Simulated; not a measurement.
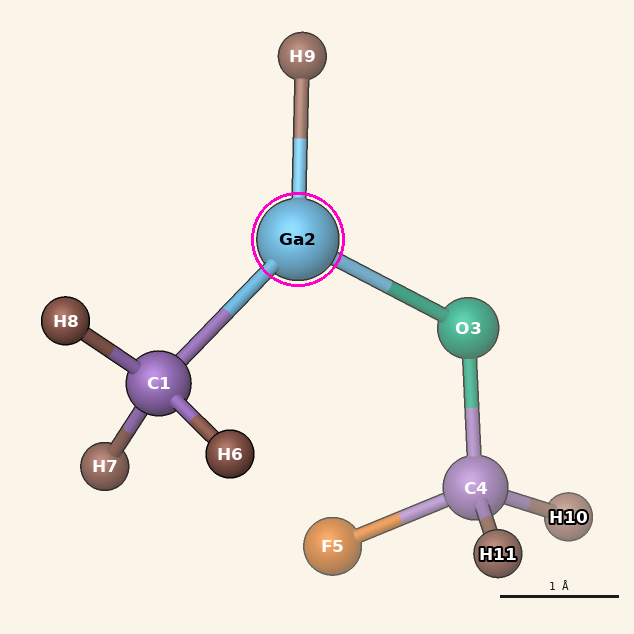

Orthographic view. Distant atoms are faded towards the background colour. The geometry was computed by an optimisation with PBE-D4/def2-SVP. No frequency run is at hand to confirm it as a minimum.

Question: Name the neighbours of the circled atom.

Answer: The circled atom is Ga2; it is bonded to C1, O3, H9.

Question: What is the shortest path along bonds from the circled atom to H11?

Answer: Ga2–O3–C4–H11, 3 bonds; through space the two are 3.17 Å apart.

Question: Which two atoms are farthest apart in space?

Answer: H8 and H10, 5.66 Å.

Question: Of C4 and H11, which is nearer the viewer?

Answer: H11; the bond to C4 points away from the viewer, so it looks shorter than its 1.12 Å.

Timing: the calculation behind this (11 atoms in its input) needed 25 s of wall time on 4 threads of Arm Neoverse V1. The host was shared, so the time is rough. The program was a development build.
